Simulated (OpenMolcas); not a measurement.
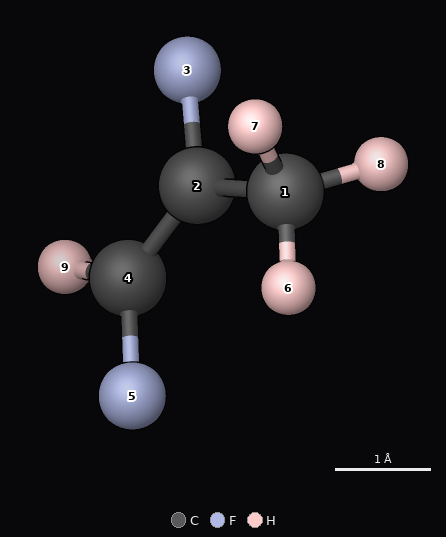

The structure as given in the input (ball-and-stick view, seen at a tilt; atoms are numbered from 1 in the order of the input).

# Single-point calculation, with input and output: C₃H₄F₂ (part 1 of 2)

System: C₃H₄F₂.
Method: HF/ANO-RCC-MB, RHF, DKH2 (OpenMolcas 26.06).

The geometry comes from this level: PBE0-D4/def2-TZVP.

Input
```
* C3H4F2 Hartree-Fock
>>> EXPORT MOLCAS_PRINT=2
&GATEWAY
Coord
9
bohr
C     -0.15798110    -1.71133598    -1.33622534
C      0.87607703     0.36622892     0.20957063
F      3.40887696     0.57939003     0.12698960
C     -0.36055974     2.00651120     1.63404618
F     -2.88353309     1.92411914     1.81942831
H     -2.20890087    -1.76519317    -1.17786629
H      0.61283818    -3.52377230    -0.71204880
H      0.35715824    -1.45527809    -3.32081572
H      0.52326516     3.49202491     2.72479610
Basis=ANO-RCC-MB
Group=NoSym
&SEWARD
&SCF
PrOrbitals=1 2
&LOCALISATION
Occupied
Freeze
Pipek-Mezey
&LOCALISATION
FileOrb=$Project.LocOrb
Virtual
Pipek-Mezey
```

Launch command:
```bash
export MOLCAS_MEM=1860
pymolcas step1.inp > step1.log
```

Output
```
--- Start Module: gateway ---

                                              &GATEWAY

                       available to each process: 1.9 GB of memory, 1 thread

++    Symmetry information:
      ---------------------

                    Character Table for C1

                             E
                    a        1  x, y, xy, Rz, z, xz, Ry, yz, Rx, I
--

++    Basis set information:
      ----------------------

      Basis set label: C.ANO-RCC...2S1P.

      Electronic valence basis set:
      ------------------
      Associated Effective Charge   6.000000 au
      Associated Actual Charge      6.000000 au
      Nuclear Model: Point charge

      Shell  nPrim  nBasis  Cartesian Spherical Contaminant
         s      14       2        X
         p       9       1        X

      Basis set label: F.ANO-RCC...2S1P.

      Electronic valence basis set:
      ------------------
      Associated Effective Charge   9.000000 au
      Associated Actual Charge      9.000000 au
      Nuclear Model: Point charge

      Shell  nPrim  nBasis  Cartesian Spherical Contaminant
         s      14       2        X
         p       9       1        X

      Basis set label: C.ANO-RCC...2S1P.

      Electronic valence basis set:
      ------------------
      Associated Effective Charge   6.000000 au
      Associated Actual Charge      6.000000 au
      Nuclear Model: Point charge

      Shell  nPrim  nBasis  Cartesian Spherical Contaminant
         s      14       2        X
         p       9       1        X

      Basis set label: F.ANO-RCC...2S1P.

      Electronic valence basis set:
      ------------------
      Associated Effective Charge   9.000000 au
      Associated Actual Charge      9.000000 au
      Nuclear Model: Point charge

      Shell  nPrim  nBasis  Cartesian Spherical Contaminant
         s      14       2        X
         p       9       1        X

      Basis set label: H.ANO-RCC...1S.

      Electronic valence basis set:
      ------------------
      Associated Effective Charge   1.000000 au
      Associated Actual Charge      1.000000 au
      Nuclear Model: Point charge

      Shell  nPrim  nBasis  Cartesian Spherical Contaminant
         s       8       1        X
--

++    Molecular structure info:
      -------------------------

                    ************************************************
                    **** Cartesian Coordinates / bohr, angstrom ****
                    ************************************************

     Center  Label                x              y              z                     x              y              z
        1      C1              -0.157981      -1.711336      -1.336225             -0.083600      -0.905600      -0.707100
        2      C2               0.876077       0.366229       0.209571              0.463600       0.193800       0.110900
        3      F3               3.408877       0.579390       0.126990              1.803900       0.306600       0.067200
        4      C4              -0.360560       2.006511       1.634046             -0.190800       1.061800       0.864700
        5      F5              -2.883533       1.924119       1.819428             -1.525900       1.018200       0.962800
        6      H6              -2.208901      -1.765193      -1.177866             -1.168900      -0.934100      -0.623300
        7      H7               0.612838      -3.523772      -0.712049              0.324300      -1.864700      -0.376800
        8      H8               0.357158      -1.455278      -3.320816              0.189000      -0.770100      -1.757300
        9      H9               0.523265       3.492025       2.724796              0.276900       1.847900       1.441900

                    ***************************************
                    *    InterNuclear Distances / bohr    *
                    ***************************************

               1 C1            2 C2            3 F3            4 C4            5 F5            6 H6
    1 C1       0.000000
    2 C2       2.788375        0.000000
    3 F3       4.484518        2.543095        0.000000
    4 C4       4.762976        2.499785        4.303086        0.000000
    5 F5       5.532027        4.376452        6.653350        2.531116        0.000000
    6 H6       2.057729        3.998128        6.225684        5.054599        4.801034        0.000000
    7 H7       2.066079        4.006343        5.035649        6.085696        6.950720        3.357350
    8 H8       2.066285        4.006344        5.033907        6.086851        6.953022        3.357520
    9 H9       6.635583        4.027584        4.853740        2.043926        3.858017        7.094635

               7 H7            8 H8            9 H9
    7 H7       0.000000
    8 H8       3.339117        0.000000
    9 H9       7.812896        7.813630        0.000000

                    *******************************************
                    *    InterNuclear Distances / angstrom    *
                    *******************************************

               1 C1            2 C2            3 F3            4 C4            5 F5            6 H6
    1 C1       0.000000
    2 C2       1.475545        0.000000
    3 F3       2.373105        1.345748        0.000000
    4 C4       2.520458        1.322829        2.277095        0.000000
    5 F5       2.927422        2.315919        3.520801        1.339409        0.000000
    6 H6       1.088903        2.115718        3.294490        2.674779        2.540598        0.000000
    7 H7       1.093322        2.120066        2.664751        3.220412        3.678163        1.776633
    8 H8       1.093431        2.120066        2.663829        3.221023        3.679381        1.776723
    9 H9       3.511399        2.131306        2.568489        1.081599        2.041575        3.754319

               7 H7            8 H8            9 H9
    7 H7       0.000000
    8 H8       1.766985        0.000000
    9 H9       4.134406        4.134795        0.000000

                    **************************************
                    *    Valence Bond Angles / degree    *
                    **************************************
                          Atom centers                 Phi
                      2 C2       1 C1       6 H6       110.27
                      2 C2       1 C1       7 H7       110.35
                      2 C2       1 C1       8 H8       110.34
                      6 H6       1 C1       7 H7       109.00
                      6 H6       1 C1       8 H8       109.00
                      7 H7       1 C1       8 H8       107.81
                      1 C1       2 C2       3 F3       114.44
                      1 C1       2 C2       4 C4       128.41
                      3 F3       2 C2       4 C4       117.14
                      2 C2       4 C4       5 F5       120.90
                      2 C2       4 C4       9 H9       124.55
                      5 F5       4 C4       9 H9       114.56

           ***************************************************************
           *              Valence Dihedral Angles / degree               *
           ***************************************************************
                    Atom centers                       Phi1     Phi2     Theta
           3 F3       2 C2       1 C1       6 H6        114.44   110.27  -179.94
           3 F3       2 C2       1 C1       7 H7        114.44   110.35    59.58
           3 F3       2 C2       1 C1       8 H8        114.44   110.34   -59.46
           4 C4       2 C2       1 C1       6 H6        128.41   110.27     0.06
           4 C4       2 C2       1 C1       7 H7        128.41   110.35  -120.42
           4 C4       2 C2       1 C1       8 H8        128.41   110.34   120.54
           1 C1       2 C2       4 C4       5 F5        128.41   120.90     0.00
           1 C1       2 C2       4 C4       9 H9        128.41   124.55  -180.00
           3 F3       2 C2       4 C4       5 F5        117.14   120.90  -180.00
           3 F3       2 C2       4 C4       9 H9        117.14   124.55     0.00
--

            Nuclear Potential Energy            172.97517892 au

--- Stop Module: gateway /rc=_RC_ALL_IS_WELL_ ---

--- Start Module: seward ---

                                              &SEWARD

                       available to each process: 1.9 GB of memory, 1 thread

               SEWARD will generate:
                  Multipole Moment integrals up to order  2
                  Kinetic Energy integrals
                  Nuclear Attraction integrals (point charge)
                  One-Electron Hamiltonian integrals
                  Velocity integrals
                  Relativistic Douglas-Kroll-Hess integrals:
                    - Parametrization         : EXP
                    - DKH order of Hamiltonian: 2
                    - DKH order of Properties : 0
                         - multipole moment operators
                         - electric potential operators
                         - contact operators
                  Orbital angular momentum around (  0.1737   0.6693   0.5198 )
                  Velocity quadrupole around (  0.1737   0.6693   0.5198 )
                  Atomic mean-field integrals
                  Two-Electron Repulsion integrals

                   Integrals are discarded if absolute value <: 1.00E-14
                   Integral cutoff threshold is set to       <: 1.00E-16

            Nuclear Potential Energy            172.97517892 au

      Basis set specifications :
      Symmetry species         a
      Basis functions           29

--- Stop Module: seward /rc=_RC_ALL_IS_WELL_ ---
--- Module seward spent 1 second ---

--- Start Module: scf ---

                                                &SCF

                       available to each process: 1.9 GB of memory, 1 thread

++    Input section:
      --------------

      Header of the integral files:

      Cartesian coordinates in angstrom:
      -----------------------------------------------------
      No.  Label        X            Y            Z
      -----------------------------------------------------
       1   C1        -0.08360000  -0.90560000  -0.70710000
       2   C2         0.46360000   0.19380000   0.11090000
       3   F3         1.80390000   0.30660000   0.06720000
       4   C4        -0.19080000   1.06180000   0.86470000
       5   F5        -1.52590000   1.01820000   0.96280000
       6   H6        -1.16890000  -0.93410000  -0.62330000
       7   H7         0.32430000  -1.86470000  -0.37680000
       8   H8         0.18900000  -0.77010000  -1.75730000
       9   H9         0.27690000   1.84790000   1.44190000
      -----------------------------------------------------
      Nuclear repulsion energy =  172.97517892
--

++    Orbital specifications:
      -----------------------

      Symmetry species               1
                                     a
      Frozen orbitals                0
      Occupied orbitals             20
      Secondary orbitals             9
      Deleted orbitals               0
      Total number of orbitals      29
      Number of basis functions     29
--

      Molecular charge                           0.000

++    Optimization specifications:
      ----------------------------

      SCF Algorithm: Conventional
      Minimized density differences are used
      Number of density matrices in core                 5
      Maximum number of NDDO SCF iterations            400
      Maximum number of HF SCF iterations              400
      Threshold for SCF energy change             1.00E-09
      Threshold for density matrix                1.00E-04
      Threshold for Fock matrix                   1.50E-04
      Threshold for linear dependence             1.00E-09
      Threshold at which DIIS is turned on        1.50E-01
      Maximum depth in the DIIS procedure                5
      Maximum depth in the BFGS Hessian update          30
      Threshold at which QNR/C2DIIS is turned on  7.50E-02
      Threshold for Norm(delta) (QNR/C2DIIS)      1.00E-03
      All orbitals punched on: SCFORB
--

      Input vectors read from INPORB
      Orbital file label: *Guess orbitals

++ Convergence information
                                   SCF        iterations: Energy and convergence statistics

Iter     Tot. SCF        One-elec.       Two-elec.     Energy      Max Dij or  Max Fij      DNorm      TNorm      AccCon     Time
         Energy          Energy          Energy        Change      Delta Norm                                                in Sec.
   1  -314.592773752  -774.517508887   286.949556218   0.00E+00    1.68E-01*   1.19E-01*    8.60E+00   8.03E+01   None         0.
   2  -314.765666764  -775.949791348   288.208945668  -1.73E-01*   7.86E-02*   2.95E-02*    1.62E+00   8.05E+01   EDIIS        0.
   3  -314.775265876  -775.790941613   288.040496820  -9.60E-03*   2.26E-02*   6.87E-03*    3.39E-01   8.05E+01   c2DIIS       0.
   4  -314.776190189  -775.877087247   288.125718142  -9.24E-04*   8.10E-03*   3.55E-03*    7.26E-02   8.05E+01   QNRc2DIIS    0.
   5  -314.776315812  -775.857409416   288.105914688  -1.26E-04*   3.60E-03*   1.43E-03*    2.11E-02   8.05E+01   QNRc2DIIS    0.
   6  -314.776340810  -775.862278027   288.110758300  -2.50E-05*   7.84E-04    2.18E-04*    2.97E-03   8.05E+01   QNRc2DIIS    0.
   7  -314.776341720  -775.863199377   288.111678741  -9.09E-07*   1.38E-04    3.93E-05     5.90E-04   8.05E+01   QNRc2DIIS    0.
   8  -314.776341754  -775.862773377   288.111252706  -3.46E-08*   3.68E-05    1.25E-05     1.36E-04   8.05E+01   QNRc2DIIS    0.
   9  -314.776341757  -775.862739349   288.111218675  -2.54E-09*   1.31E-05    2.87E-06     3.17E-05   8.05E+01   QNRc2DIIS    0.
  10  -314.776341757  -775.862738676   288.111218003  -1.98E-10    1.32E-06    3.37E-07     2.89E-05   8.05E+01   QNRc2DIIS    0.

       Convergence after  10 Iterations
--

 *****************************************************************************************************************************
 *                                             SCF/KS-DFT Program, Final results                                             *
 *                                                       Final Results                                                       *
 *****************************************************************************************************************************

::    Total SCF energy                               -314.7763417569
      One-electron energy                            -775.8627386762
      Two-electron energy                             288.1112180028
      Nuclear repulsion energy                        172.9751789166
      Kinetic energy (interpolated)                   316.5464863090
      Virial theorem                                    0.9944079476
      Total spin, S(S+1)                                0.0000000000
      Total spin, S                                     0.0000000000
      Max non-diagonal density matrix element           0.0000017269
      Max non-diagonal Fock matrix element              0.0000001585

      All orbitals with orbital energies smaller than  E(LUMO)+0.5 are printed

++    Molecular orbitals:
      -------------------

      Title: SCF orbitals

      Molecular orbitals for symmetry species 1: a

      Basis set list:
        1 C1     1s                 11 F3     1s                 21 F5     1s
        2 C1     2s                 12 F3     2s                 22 F5     2s
        3 C1     2px                13 F3     2px                23 F5     2px
        4 C1     2py                14 F3     2py                24 F5     2py
        5 C1     2pz                15 F3     2pz                25 F5     2pz
        6 C2     1s                 16 C4     1s                 26 H6     1s
        7 C2     2s                 17 C4     2s                 27 H7     1s
        8 C2     2px                18 C4     2px                28 H8     1s
        9 C2     2py                19 C4     2py                29 H9     1s
       10 C2     2pz                20 C4     2pz

  Index Energy  Occupation Coefficients ...

    1  -26.2955    2.0000         21 F5     1s     ( 1.000),

    2  -26.2924    2.0000         11 F3     1s     ( 1.000),

    3  -11.4954    2.0000          6 C2     1s     ( 0.999),

    4  -11.4750    2.0000         16 C4     1s     (-0.999),

    5  -11.3725    2.0000          1 C1     1s     ( 1.000),

    6   -1.6578    2.0000         12 F3     2s     ( 0.672),    22 F5     2s     ( 0.562),

    7   -1.6497    2.0000         12 F3     2s     (-0.573),    22 F5     2s     ( 0.687),

    8   -1.1412    2.0000          2 C1     2s     ( 0.328),     7 C2     2s     ( 0.414),    12 F3     2s     (-0.267),    17 C4     2s     ( 0.305),

    9   -1.0265    2.0000          2 C1     2s     (-0.487),    17 C4     2s     ( 0.351),
```

The OpenMolcas run behind this (9 atoms in its input) took 2.2 s of wall time on one thread of Intel Xeon 6975P-C (Granite Rapids). The host was shared with other jobs, which can slow a run.
